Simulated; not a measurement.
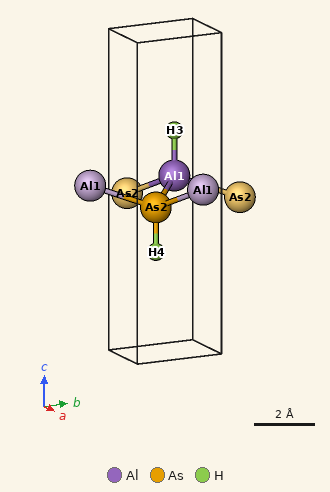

Figure 1. The starting structure (ball-and-stick view of the cell of the calculation, with the vacuum cut short, seen slightly off an axis; neighbours outside the cell are drawn fainter; atoms are numbered from 1 in the order of the input). Near neighbours in the crystal (not all of them lie inside the picture): Al has 3 As at 2.40 Å and 1 H at 1.52 Å; As has 3 Al at 2.40 Å and 1 H at 1.50 Å; H has 1 Al at 1.52 Å; H has 1 As at 1.50 Å.

Run report: AlAsH2, geometry relaxation (part 1 of 2)

- system: AlAsH2 (slab, 4 atoms in the cell)
- method: DFT PBE+D3(BJ), scalar-relativistic, plane waves, PAW, no spin polarisation

It belongs to a series of runs on one base structure; here: sheet relaxed with its cell in the plane. Figures and captions count atoms from 1; the log counts them from 0 in places.

Input
```yaml
crystal:
  lattice:
    - [3.9192, 0.0, 0.0]
    - [-1.9596, 3.39412676, 0.0]
    - [0.0, 0.0, 21.8199999068]
  atoms:
    - { symbol: Al, position: [0.33333333, 0.66666667, 0.5178735101] }
    - { symbol: As, position: [0.66666667, 0.33333333, 0.4812098999] }
    - { symbol: H, position: [0.33333333, 0.66666667, 0.5875343704] }
    - { symbol: H, position: [0.66666667, 0.33333333, 0.4124656296] }
basis:
  ecutwfc: 600.0
  fft_grid_basis: typed
kpoints:
  mp_grid: { grid: [12, 12, 1] }
hamiltonian:
  xc: pbe
  dispersion: d3bj
  pseudopotentials: { kind: paw }
scf:
  occupations: { method: gaussian, width: 0.05 }
output:
  forces: true
  eigenvalues: true
  stress: true
efield:
  axis: 3
  dipole_correction: true
  ramp_width: 0.04
relax:
  adjacent_minimum: "off"
  f_tol: 0.02
  max_steps: 60
  cell: { fix: [c, alpha, beta], stress_tol: 0.05 }
```

Run on 2 threads of Arm Neoverse V2, 24 GiB of memory available, shared host.

Launched with:
```bash
dft run input.yaml --threads 2 --pin off --max-ram 4423MiB --backend cpu --events-out ev --progress --plain --runs-dir out
```

What the program printed
```
Engine: dft, aarch64-unknown-linux-gnu
Pseudopotentials: kind: paw
Pseudopotential: Al, paw, valence charge 3, recommended cutoff 420 eV (normal), Al.paw
Pseudopotential: As, paw, valence charge 15, recommended cutoff 420 eV (normal), As.paw
Pseudopotential: H, paw, valence charge 1, recommended cutoff 420 eV (normal), H.paw
Functional definition: PBE
  parameter kappa = 0.804
  parameter beta = 0.06672455060314922
  exchange = pbe_x(kappa = kappa, mu = beta*pi^2/3)
  correlation = pbe_c(beta = beta)
Crystal: 4 atoms, lattice volume = 290.255 Å³
Basis set: ecut = 600 eV, 9717 PW (Γ), exchange–correlation on 64×64×360 points (8 copies of the dense FFT grid, shifted against one another)
Bands: 14, of which v1, the nominal top of the filled ones, is band 10 counted from 1 (9 counted from 0)
Symmetry: 6 space group operations
Space group: P3m1 (ITA 156), of the structure as read, at distance tolerance 6.6e-5 Å
k-points: 19 of 144 (time reversal used)
Non-local potential: Al, projectors of the file, l = 0: 2, l = 1: 2, l = 2: 1
Non-local potential: As, projectors of the file, l = 0: 2, l = 1: 2, l = 2: 3, l = 3: 1
Non-local potential: H, projectors of the file, l = 0: 2, l = 1: 1
PAW form: soft (Blöchl's): semilocal exchange-correlation on the pseudo side does not see the compensation charge
PAW one-centre angular grid: Al, 110 points (default); XC on 64 Gauss nodes
PAW one-centre angular grid: As, 590 points (default); XC on 64 Gauss nodes
PAW one-centre angular grid: H, 110 points (default); XC on 64 Gauss nodes
Initial density: superposition of atomic densities (neutral atoms: chi_scale 0, normalization atom), corrected by the library's trained network
Initial wavefunctions: pseudopotential atomic-orbital guess
Functional: x = pbe(κ = 0.804, μ = 0.2195149727645171), c = pbe(β = 0.06672455060314922)
SCF iter   1: F=—  HF=-5425.845177 eV  |F-HF|=—  |Δ(HF+E_count)|=         —  Δρ=1.49e-3  dr2=1.43e-2  ethr=1.77e-3  p=-0.081 e·Å  D=-5.07e-2 V/Å  ΔV_dip=1.11 eV  dr2_dipole=9.21e-4  V_vac-E_F(+/−)=4.60/3.50 eV  ⟨swp⟩=7.3  Hψ=1970  notcnv=0
efield: sawtooth ramp at fractional position 0.9800 (placed from the atoms, in the widest stretch of the axis that holds none; the zero of the levels goes with the place), width 0.0400; the density the first Hamiltonian is built on has a dipole p = -0.081 e·Å; the dipole correction subtracts the counter field D = -5.07e-2 V/Å, which shifts the + side's vacuum level by +1.11 eV against the − side's; the planar-averaged density in the ramp window peaks in size at 4.5e-6 e/Å³
preconditioner: auto → none  [insulator: Δε(μ)=3.012 eV  Ē_g=9.323 eV  σ=0.050 eV  W_gap=1.00  n_scr=12 (ndim 8)  ℏωp=6.9 eV  f_vac=0.734  D(μ)=0.00/eV (n_scr^D=0)  ε∞_Penn≈1.5]
SCF iter   2: F=—  HF=-5425.843138 eV  |F-HF|=—  |Δ(HF+E_count)|=   2.04e-3  Δρ=4.50e-4  dr2=1.12e-3  ethr=7.17e-5  p=-0.109 e·Å  D=-6.77e-2 V/Å  ΔV_dip=1.48 eV  dr2_dipole=3.86e-4  V_vac-E_F(+/−)=4.86/3.39 eV  ⟨swp⟩=2.1  Hψ=552  notcnv=0
SCF iter   3: F=—  HF=-5425.844723 eV  |F-HF|=—  |Δ(HF+E_count)|=   1.58e-3  Δρ=3.31e-4  dr2=1.17e-3  ethr=5.59e-6  p=-0.129 e·Å  D=-8.04e-2 V/Å  ΔV_dip=1.75 eV  dr2_dipole=6.79e-5  V_vac-E_F(+/−)=4.96/3.20 eV  ⟨swp⟩=2.4  Hψ=420  notcnv=0
SCF iter   4: F=—  HF=-5425.845075 eV  |F-HF|=—  |Δ(HF+E_count)|=   3.53e-4  Δρ=1.54e-4  dr2=2.88e-4  ethr=5.59e-6  p=-0.125 e·Å  D=-7.80e-2 V/Å  ΔV_dip=1.70 eV  dr2_dipole=9.08e-5  V_vac-E_F(+/−)=4.92/3.22 eV  ⟨swp⟩=2.0  Hψ=390  notcnv=0
SCF iter   5: F=—  HF=-5425.845298 eV  |F-HF|=—  |Δ(HF+E_count)|=   2.22e-4  Δρ=5.96e-5  dr2=2.44e-5  ethr=1.44e-6  p=-0.129 e·Å  D=-8.07e-2 V/Å  ΔV_dip=1.76 eV  dr2_dipole=7.91e-6  V_vac-E_F(+/−)=4.95/3.19 eV  ⟨swp⟩=2.0  Hψ=354  notcnv=0
SCF iter   6: F=—  HF=-5425.845373 eV  |F-HF|=—  |Δ(HF+E_count)|=   7.51e-5  Δρ=1.36e-5  dr2=8.79e-7  ethr=1.22e-7  p=-0.131 e·Å  D=-8.19e-2 V/Å  ΔV_dip=1.79 eV  dr2_dipole=2.31e-7  V_vac-E_F(+/−)=4.96/3.17 eV  ⟨swp⟩=2.0  Hψ=369  notcnv=0
iter 7 did not close the SCF: its close was put off until two iterations running show no level that it waits for move by more than its bar (scf_convergence_deferred on its scf_iter line)
SCF iter   7: F=-5425.845377 eV  HF=-5425.845377 eV  |F-HF|=5.06e-8  |Δ(HF+E_count)|=   4.46e-6  Δρ=2.87e-6  dr2=2.08e-8  ethr=5.00e-10  p=-0.132 e·Å  D=-8.21e-2 V/Å  ΔV_dip=1.79 eV  dr2_dipole=2.10e-9  V_vac-E_F(+/−)=4.96/3.17 eV  ⟨swp⟩=8.3  Hψ=1645  notcnv=0
iter 8 did not close the SCF: its close was put off until two iterations running show no level that it waits for move by more than its bar (scf_convergence_deferred on its scf_iter line)
SCF iter   8: F=-5425.845377 eV  HF=-5425.845377 eV  |F-HF|=3.45e-9  |Δ(HF+E_count)|=   6.02e-8  Δρ=5.68e-7  dr2=1.05e-9  ethr=1.04e-10  p=-0.132 e·Å  D=-8.21e-2 V/Å  ΔV_dip=1.79 eV  dr2_dipole=2.50e-11  V_vac-E_F(+/−)=4.96/3.17 eV  ⟨swp⟩=3.8  Hψ=1120  notcnv=0
SCF iter   9: F=-5425.845377 eV  HF=-5425.845377 eV  |F-HF|=5.61e-10  |Δ(HF+E_count)|=   3.35e-9  Δρ=1.40e-7  dr2=4.97e-11  ethr=5.27e-12  p=-0.132 e·Å  D=-8.21e-2 V/Å  ΔV_dip=1.79 eV  dr2_dipole=4.04e-14  V_vac-E_F(+/−)=4.96/3.17 eV  ⟨swp⟩=1.8  Hψ=801  notcnv=0
SCF 1 converged in 9 iterations: F = -5425.845377 eV  dr2 = 4.97e-11
  greatest PAW one-centre occupation: 0.999 electrons in one spin orbital (limit 2), on the As atom at site 1 (counted from 0), in its partial waves of l = 2
relax step   1: F+E_penalty+E_count = -5425.84537717 eV  Δ(F+E_penalty+E_count) = +0.000e0 eV  max|allowed force component| = 1.006e0 eV/Å  Δτ_max = 0.0000 Å  P = +1.268 GPa  Ω = 290.255 Å³  fix = [c, alpha, beta]  reactions: c +1.295 GPa  (9 SCF iters, dr2 threshold 1.00e-7 eV, accepted)
Crystal: 4 atoms, lattice volume = 301.234 Å³
Basis set: ecut = 600 eV, 9945 PW (Γ), exchange–correlation on 64×64×360 points (8 copies of the dense FFT grid, shifted against one another)
Initial density: handed on by an earlier stage of this run
Initial wavefunctions: those handed on with the density
iter 1 solved again at ethr=1.41e-4 eV; its pass at ethr=3.10e-3 eV (dr2=2.81e-2 eV) is discarded
SCF iter   1: F=—  HF=-5425.950326 eV  |F-HF|=—  |Δ(HF+E_count)|=         —  Δρ=2.69e-3  dr2=2.83e-2  ethr=1.41e-4  p=-0.137 e·Å  D=-8.21e-2 V/Å  ΔV_dip=1.79 eV  dr2_dipole=9.17e-4  V_vac-E_F(+/−)=4.91/3.12 eV  ⟨swp⟩=1.1  Hψ=2061  notcnv=0
efield: sawtooth ramp at fractional position 0.9800 (handed on by an earlier solve), width 0.0400; the density the first Hamiltonian is built on has a dipole p = -0.137 e·Å; the dipole correction subtracts the counter field D = -8.21e-2 V/Å, which shifts the + side's vacuum level by +1.79 eV against the − side's; the planar-averaged density in the ramp window peaks in size at 2.0e-7 e/Å³
preconditioner: auto → none  [insulator: Δε(μ)=2.818 eV  Ē_g=9.086 eV  σ=0.050 eV  W_gap=1.00  n_scr=12 (ndim 8)  ℏωp=6.8 eV  f_vac=0.734  D(μ)=0.00/eV (n_scr^D=0)  ε∞_Penn≈1.6]
SCF iter   2: F=—  HF=-5425.945881 eV  |F-HF|=—  |Δ(HF+E_count)|=   4.44e-3  Δρ=1.18e-3  dr2=1.58e-2  ethr=1.41e-4  p=-0.109 e·Å  D=-6.55e-2 V/Å  ΔV_dip=1.43 eV  dr2_dipole=2.83e-3  V_vac-E_F(+/−)=4.88/3.45 eV  ⟨swp⟩=3.2  Hψ=509  notcnv=0
SCF iter   3: F=—  HF=-5425.943390 eV  |F-HF|=—  |Δ(HF+E_count)|=   2.49e-3  Δρ=8.41e-4  dr2=5.20e-3  ethr=7.90e-5  p=-0.141 e·Å  D=-8.49e-2 V/Å  ΔV_dip=1.85 eV  dr2_dipole=7.92e-4  V_vac-E_F(+/−)=5.10/3.25 eV  ⟨swp⟩=3.1  Hψ=471  notcnv=0
SCF iter   4: F=—  HF=-5425.942491 eV  |F-HF|=—  |Δ(HF+E_count)|=   8.99e-4  Δρ=4.06e-4  dr2=9.52e-4  ethr=2.60e-5  p=-0.135 e·Å  D=-8.10e-2 V/Å  ΔV_dip=1.77 eV  dr2_dipole=1.26e-4  V_vac-E_F(+/−)=5.05/3.28 eV  ⟨swp⟩=1.2  Hψ=382  notcnv=0
SCF iter   5: F=—  HF=-5425.942345 eV  |F-HF|=—  |Δ(HF+E_count)|=   1.45e-4  Δρ=1.06e-4  dr2=4.06e-5  ethr=4.76e-6  p=-0.132 e·Å  D=-7.92e-2 V/Å  ΔV_dip=1.73 eV  dr2_dipole=5.16e-6  V_vac-E_F(+/−)=5.04/3.31 eV  ⟨swp⟩=1.7  Hψ=291  notcnv=0
SCF iter   6: F=—  HF=-5425.942326 eV  |F-HF|=—  |Δ(HF+E_count)|=   1.94e-5  Δρ=1.65e-5  dr2=8.11e-7  ethr=2.03e-7  p=-0.131 e·Å  D=-7.87e-2 V/Å  ΔV_dip=1.72 eV  dr2_dipole=1.01e-7  V_vac-E_F(+/−)=5.03/3.31 eV  ⟨swp⟩=2.1  Hψ=334  notcnv=0
SCF iter   7: F=-5425.942326 eV  HF=-5425.942326 eV  |F-HF|=5.30e-8  |Δ(HF+E_count)|=   3.30e-7  Δρ=3.55e-6  dr2=6.02e-8  ethr=2.00e-9  p=-0.131 e·Å  D=-7.86e-2 V/Å  ΔV_dip=1.72 eV  dr2_dipole=5.47e-11  V_vac-E_F(+/−)=5.03/3.31 eV  ⟨swp⟩=8.1  Hψ=1408  notcnv=0
SCF 2 converged in 7 iterations: F = -5425.942326 eV  dr2 = 6.02e-8
relax step   2: F+E_penalty+E_count = -5425.94232628 eV  Δ(F+E_penalty+E_count) = -9.695e-2 eV  max|allowed force component| = 2.568e-1 eV/Å  Δτ_max = 0.0542 Å  P = +0.395 GPa  Ω = 301.234 Å³  energy of the carried Pulay correction = -4.018e-5 eV  fix = [c, alpha, beta]  reactions: c +0.267 GPa  (7 SCF iters, dr2 threshold 4.00e-7 eV, accepted)
Crystal: 4 atoms, lattice volume = 311.162 Å³
Basis set: ecut = 600 eV, 10341 PW (Γ), exchange–correlation on 64×64×360 points (8 copies of the dense FFT grid, shifted against one another)
iter 1 solved again at ethr=2.80e-5 eV; its pass at ethr=3.10e-3 eV (dr2=5.59e-3 eV) is discarded
SCF iter   1: F=—  HF=-5425.961367 eV  |F-HF|=—  |Δ(HF+E_count)|=         —  Δρ=1.14e-3  dr2=5.67e-3  ethr=2.80e-5  p=-0.135 e·Å  D=-7.86e-2 V/Å  ΔV_dip=1.72 eV  dr2_dipole=4.03e-8  V_vac-E_F(+/−)=5.14/3.42 eV  ⟨swp⟩=1.1  Hψ=2120  notcnv=0
efield: sawtooth ramp at fractional position 0.9800 (handed on by an earlier solve), width 0.0400; the density the first Hamiltonian is built on has a dipole p = -0.135 e·Å; the dipole correction subtracts the counter field D = -7.86e-2 V/Å, which shifts the + side's vacuum level by +1.72 eV against the − side's; the planar-averaged density in the ramp window peaks in size at 2.0e-7 e/Å³
preconditioner: auto → none  [insulator: Δε(μ)=2.648 eV  Ē_g=9.039 eV  σ=0.050 eV  W_gap=1.00  n_scr=10 (ndim 8)  ℏωp=6.7 eV  f_vac=0.737  D(μ)=0.00/eV (n_scr^D=0)  ε∞_Penn≈1.5]
SCF iter   2: F=—  HF=-5425.959832 eV  |F-HF|=—  |Δ(HF+E_count)|=   1.53e-3  Δρ=5.25e-4  dr2=8.64e-4  ethr=2.80e-5  p=-0.135 e·Å  D=-7.85e-2 V/Å  ΔV_dip=1.71 eV  dr2_dipole=7.00e-6  V_vac-E_F(+/−)=5.25/3.54 eV  ⟨swp⟩=2.1  Hψ=334  notcnv=0
SCF iter   3: F=—  HF=-5425.959814 eV  |F-HF|=—  |Δ(HF+E_count)|=   1.85e-5  Δρ=1.69e-4  dr2=4.16e-4  ethr=4.32e-6  p=-0.139 e·Å  D=-8.11e-2 V/Å  ΔV_dip=1.77 eV  dr2_dipole=6.75e-5  V_vac-E_F(+/−)=5.31/3.54 eV  ⟨swp⟩=2.0  Hψ=342  notcnv=0
SCF iter   4: F=—  HF=-5425.959728 eV  |F-HF|=—  |Δ(HF+E_count)|=   8.57e-5  Δρ=8.07e-5  dr2=6.69e-5  ethr=2.08e-6  p=-0.135 e·Å  D=-7.84e-2 V/Å  ΔV_dip=1.71 eV  dr2_dipole=1.16e-5  V_vac-E_F(+/−)=5.29/3.58 eV  ⟨swp⟩=2.1  Hψ=325  notcnv=0
SCF iter   5: F=—  HF=-5425.959713 eV  |F-HF|=—  |Δ(HF+E_count)|=   1.49e-5  Δρ=3.47e-5  dr2=2.43e-6  ethr=3.35e-7  p=-0.136 e·Å  D=-7.91e-2 V/Å  ΔV_dip=1.73 eV  dr2_dipole=7.78e-8  V_vac-E_F(+/−)=5.30/3.58 eV  ⟨swp⟩=1.8  Hψ=293  notcnv=0
SCF iter   6: F=-5425.959715 eV  HF=-5425.959715 eV  |F-HF|=1.56e-7  |Δ(HF+E_count)|=   1.70e-6  Δρ=8.78e-6  dr2=1.36e-7  ethr=2.00e-9  p=-0.136 e·Å  D=-7.91e-2 V/Å  ΔV_dip=1.73 eV  dr2_dipole=1.32e-9  V_vac-E_F(+/−)=5.30/3.58 eV  ⟨swp⟩=7.9  Hψ=1368  notcnv=0
SCF 3 converged in 6 iterations: F = -5425.959715 eV  dr2 = 1.36e-7
relax step   3: F+E_penalty+E_count = -5425.95971491 eV  Δ(F+E_penalty+E_count) = -1.739e-2 eV  max|allowed force component| = 8.972e-2 eV/Å  Δτ_max = 0.0243 Å  P = +0.058 GPa  Ω = 311.162 Å³  energy of the carried Pulay correction = -7.525e-5 eV  fix = [c, alpha, beta]  reactions: c +0.016 GPa  (6 SCF iters, dr2 threshold 4.00e-7 eV, accepted)
Crystal: 4 atoms, lattice volume = 312.290 Å³
Basis set: ecut = 600 eV, 10413 PW (Γ), exchange–correlation on 64×64×360 points (8 copies of the dense FFT grid, shifted against one another)
iter 1 solved again at ethr=1.36e-6 eV; its pass at ethr=3.10e-3 eV (dr2=2.72e-4 eV) is discarded
```

The run behind this (4 atoms in its input) took 36 s of wall time on 2 threads of Arm Neoverse V2. The machine was shared, so the time is rough. The program was a development build.
